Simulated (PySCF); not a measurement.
## Electronic structure of C$_{3}$H$_{9}$NSi$_{2}$ in real space

```tsv
atom	x (Å)	y (Å)	z (Å)
C	2.2918	-0.8819	-1.7608
C	1.4444	-0.4281	-1.0389
Si	0.0695	0.2176	0.0369
C	0.5063	-0.1430	1.8554
N	0.2119	1.9392	-0.1214
Si	-1.9501	-0.7480	-0.5913
H	3.0469	-1.2682	-2.3846
H	-0.2509	0.2490	2.5293
H	0.5802	-1.2118	2.0316
H	1.4569	0.3034	2.1296
H	0.1574	2.3574	-1.0356
H	-0.2310	2.5362	0.5576
H	-2.4398	-1.7329	0.3804
H	-1.8754	-1.4307	-1.8864
H	-3.0226	0.2497	-0.7238
```

Geometry: GFN2-xTB.

Level of theory: PySCF 2.14.0, PBE0/pcSseg-1, SCF density, gas phase, non-relativistic.

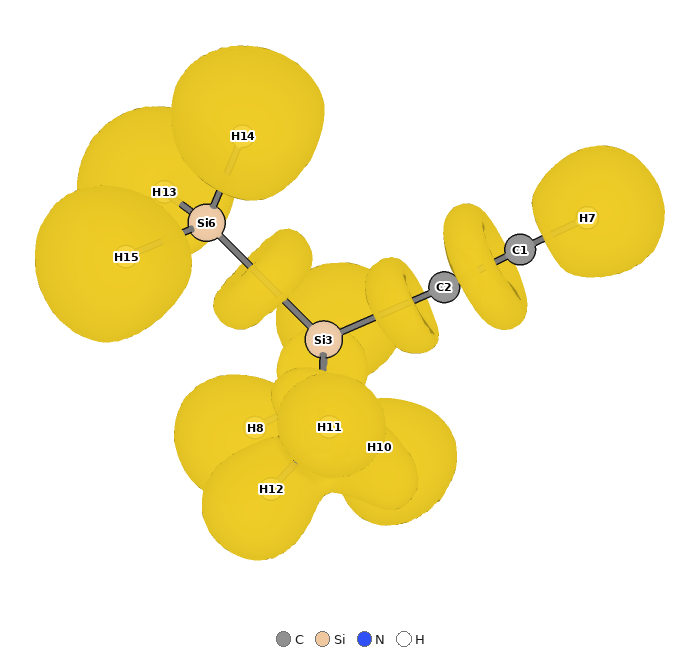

Figure 1. Isosurface of the electron localisation function at 0.8 (yellow), seen at a tilt. Core shells and regions of very low density are left out.

### Describe the localisation domains.

At this value the surface marks out one region between bonded C–C atoms (shared pairs), two regions between bonded C–Si atoms (shared pairs), one region between bonded Si–Si atoms (shared pairs), seven regions around hydrogen nuclei and one joined region spread over several atoms (H, N), in which their bonds and any lone pairs are merged. Profiles from the grid: C–C (1.20 Å): the ELF peaks at about 0.85 between the atoms (a short, multiple covalent bond). Si–N (1.73 Å): the ELF peaks at about 0.90 between the atoms, as expected for a shared but strongly polarised pair.

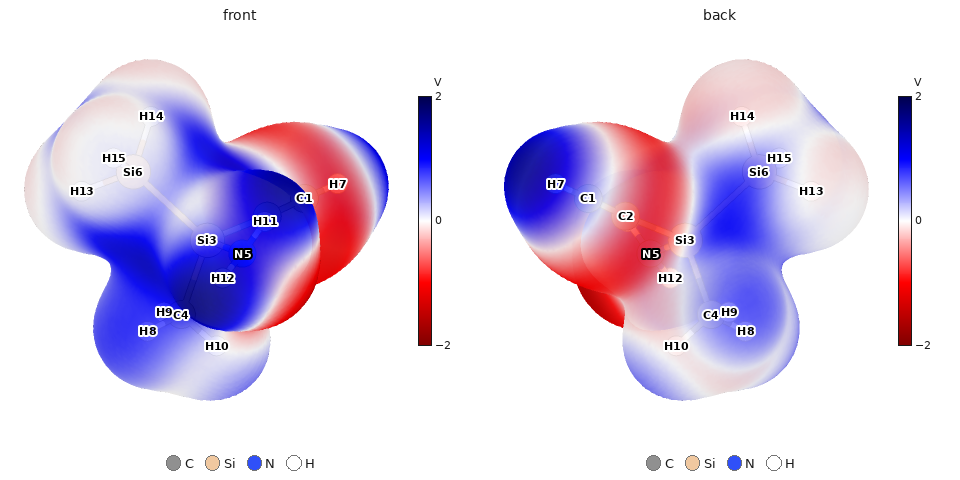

Figure 2. The electrostatic potential painted on the density surface at 0.002 e/bohr³, seen from the front and from behind; red is negative and blue positive.

### Where is the surface potential most negative and most positive?

The most negative region (about −1.5 V) lies over N5, the most positive (about +1.6 V) over H12. N5 is a likely acceptor of a hydrogen bond.

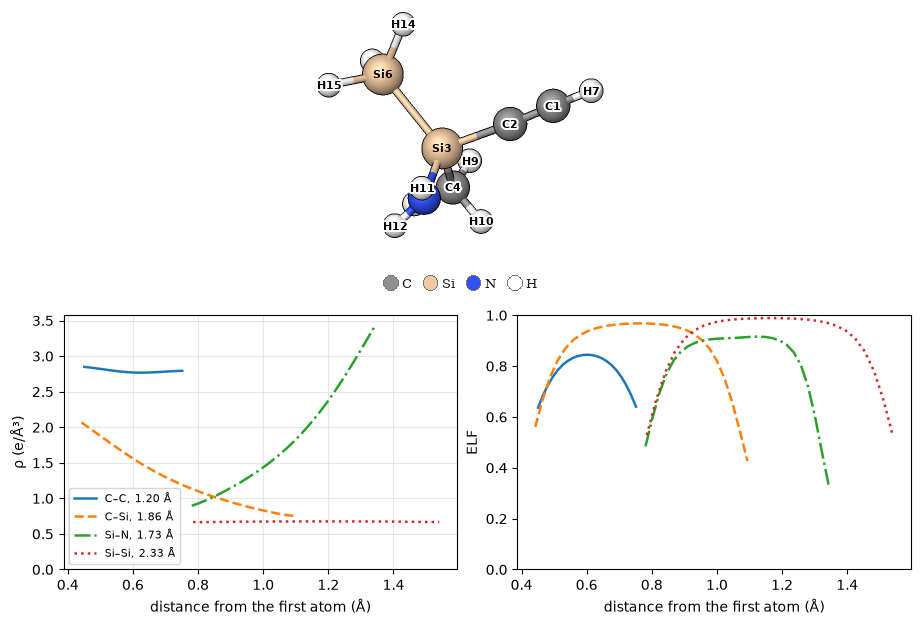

Figure 3. Electron density and electron localisation function along straight lines between neighbouring atoms. The curves leave out the atomic cores. The structure is drawn too.

### What can be read from the curves?

C–C (1.20 Å): ρ at the midpoint is about 2.8 e/Å³; the ELF peaks at about 0.85 between the atoms; a short, multiple covalent bond.
C–Si (1.86 Å): the density is about 0.91 e/Å³ at the midpoint; the ELF peaks at about 0.95 between the atoms; localised, covalent bonding.
Si–N (1.73 Å): ρ at the midpoint is about 1.1 e/Å³; the ELF peaks at about 0.90 between the atoms: a shared but strongly polarised pair.
Si–Si (2.33 Å): the density is about 0.68 e/Å³ at the midpoint; the ELF peaks at about 1 between the atoms (a shared electron pair).

The PBE0/pcSseg-1 NMR shielding run behind this (15 atoms in its input) took 49 s (wall time) on one thread of Arm Neoverse N1, with a peak memory of 0.74 GiB. The host was shared with other jobs.
